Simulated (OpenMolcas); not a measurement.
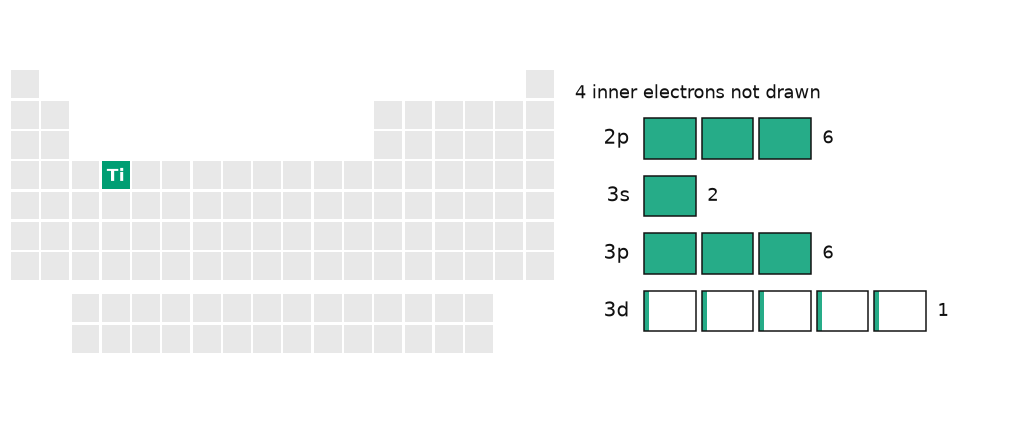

*Left, the place of titanium in the periodic table; right, the outer shells of the leading configuration of the lowest level: a box for each of the 2l + 1 orbitals, shaded by the share of the shell that is filled, with the electron count at the right.*

## Multiconfigurational calculation for Ti³⁺ complex

- system: Ti³⁺ with 6 ligands (OH; octahedron, 2 Å), neutralised by 6 outer point charges of +0.5 e, whose field is part of the energies.
- method: state-averaged SS-CASPT2, IPEA shift 0.25, sigma2 shift 0.3 hartree, closed shells 3s 3p of the metal and the valence shells of the ligands correlated, active space 1 electron in the shell 3d, basis ANO-RCC-VDZP on the metal and ANO-RCC-VDZP on the ligands, DKH2 scalar Hamiltonian, spin-orbit coupling by RASSI with atomic mean-field integrals (OpenMolcas)

## Input
```
&GATEWAY
Coord
13

Ti 0.0 0.0 0.0
O 2.000000 0.000000 0.000000
H 2.409940 0.879119 0.000000
O 0.000000 2.000000 0.000000
H 0.000000 2.409940 0.879119
O -2.000000 0.000000 0.000000
H -2.409940 -0.879119 0.000000
O 0.000000 -2.000000 0.000000
H 0.000000 -2.409940 -0.879119
O 0.000000 0.000000 2.000000
H 0.879119 0.000000 2.409940
O 0.000000 0.000000 -2.000000
H -0.879119 0.000000 -2.409940
Basis=Ti.ANO-RCC-VDZP,H.ANO-RCC-VDZP,O.ANO-RCC-VDZP
Group=XYZ
NoMove
AngMom=0.0 0.0 0.0
AMFI
RICD
XField
3 Angstrom 0
5.400000 0.000000 0.000000 0.500000
0.000000 5.400000 0.000000 0.500000
0.000000 0.000000 5.400000 0.500000
&SEWARD
&RASSCF
FileOrb=start.orb
Symmetry=1
Spin=2
nActEl=1 0 0
Inactive=18 21
Ras2=5 0
CIRoot=5 5 1
SDav=5
CIMx=300
Iter=150 100
PrWF=0.3
OrbListing=Nothing
MaxOrb=0
LevShft=1.0
>>> COPY $Project.JobIph JOB001
&RASSI
NrOfJobIphs=1 5
1 2 3 4 5
IphNames
JOB001
EJob
SpinOrbit
DIPRint=1.0
SOCoupling=1000.0
Subsets=2
Property=9
'ANGMOM' 1 'ANGMOM' 2 'ANGMOM' 3 'MLTPL  1' 1 'MLTPL  1' 2 'MLTPL  1' 3
'AMFI' 1 'AMFI' 2 'AMFI' 3
SOProperty=3
'ANGMOM' 1 'ANGMOM' 2 'ANGMOM' 3
>>> COPY JOB001 $Project.JobIph
&CASPT2
Multistate=5 1 2 3 4 5
NoMult
Frozen=5 6
IPEA=0.25
Sig2=0.3
MaxIter=60
WThr=0.0 0.3 0.05
PrWF=0.5
NoMix
```

The file start.orb holds starting orbitals from an earlier step. A driver script formed the levels outside the program, from RASSI's spin-orbit matrix and the CASPT2 energies (for multi-state variants, the effective Hamiltonian), averaged over the components of each term or state. The log and the time are those of the CASPT2 step.

Hardware: 1 thread of Arm Neoverse V2, 24 GiB of memory available, shared host.

Command:
```bash
OMP_NUM_THREADS=1 MOLCAS_MEM=2457 MOLCAS_PROJECT=a pymolcas a.inp > a.log  # once for each step of the input, in one work folder
```

## The program's output (extracts)
```
--- CASPT2 ---
Orbital specifications:
      -----------------------

      Symmetry species                           1   2
                                                ag  au
      Frozen orbitals                            5   6
      Inactive orbitals                         13  15
      Active orbitals                            5   0
      Secondary orbitals                        49  55
      Deleted orbitals                           0   0
      Number of basis functions                 72  76
Type of calculation                        SS-CASPT2
      Fock operator                              state-specific
      IPEA shift                                 0.25
      Real shift                                 0.00
      Imaginary shift                            0.00
      Sigma^2 regularizer                        0.30
      The input orbitals will be transformed to quasi-canonical
Reference energy:       -1306.5897018650
      E2 (Non-variational):      -1.6340736298
      Shift correction:          -0.0000027696
      E2 (Variational):          -1.6340763994
      Total energy:           -1308.2237782643
      Residual norm:              0.0000008396
      Reference weight:           0.67848
      Contributions to the CASPT2 correlation energy
      Active & Virtual Only:          0.0000000026
      One Inactive Excited:          -0.0603391255
      Two Inactive Excited:          -1.5737345068
Reference energy:       -1306.5897018649
      E2 (Non-variational):      -1.6340675760
      Shift correction:          -0.0000027646
      E2 (Variational):          -1.6340703406
      Total energy:           -1308.2237722055
      Residual norm:              0.0000008390
      Reference weight:           0.67848
      Contributions to the CASPT2 correlation energy
      Active & Virtual Only:          0.0000000026
      One Inactive Excited:          -0.0603331037
      Two Inactive Excited:          -1.5737344749
::    CASPT2 Root  1     Total energy:  -1308.22377826
::    CASPT2 Root  2     Total energy:  -1308.22377221
::    CASPT2 Root  3     Total energy:  -1308.22148295
::    CASPT2 Root  4     Total energy:  -1308.14130576
::    CASPT2 Root  5     Total energy:  -1308.14133074
```

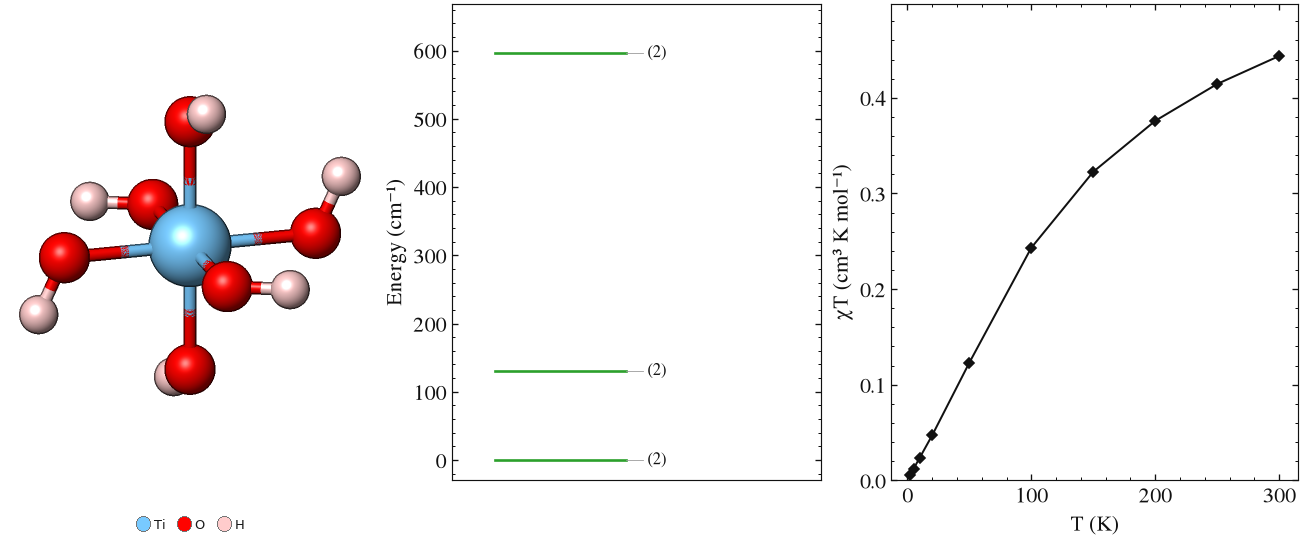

*Ti³⁺ (3d) with 6 ligands, OH⁻, at 2 Å (arrangement: octahedron, Ci), neutralised by outer point charges of +0.5 e, and its levels and susceptibility. Labels give the representation in O, Td, D4 or D3 as the site allows (double group for half-integer spin) where it could be assigned and, in brackets, the degeneracy; spin-free states, where drawn, share the zero of the spin-orbit levels. Powder susceptibility by Van Vleck's formula.*

The ground level is a Kramers doublet, 100 % from states of spin multiplicity 2. Its principal g values are all close to zero. The next level lies at 131 cm⁻¹. χT is 0.00517 cm³ K mol⁻¹ at 2 K and 0.444 at 300 K, an effective moment of 1.88 μB.

## Summary

```
                                 quantity                value
                                  outcome            converged
      energy of the lowest spin-free term  −1308.22378 hartree
    energy of the lowest spin-orbit level  −1308.22412 hartree
                CASPT2 correlation energy      −1.6341 hartree
largest spread among components of a term             5.5 cm⁻¹
                  lowest reference weight                0.677
                                wall time                 14 s
                              peak memory             0.18 GiB
```

## Remarks

Caveats: orbital doublet at a regular site, Jahn-Teller distortion not allowed for; distances are set from ionic radii, not optimised.
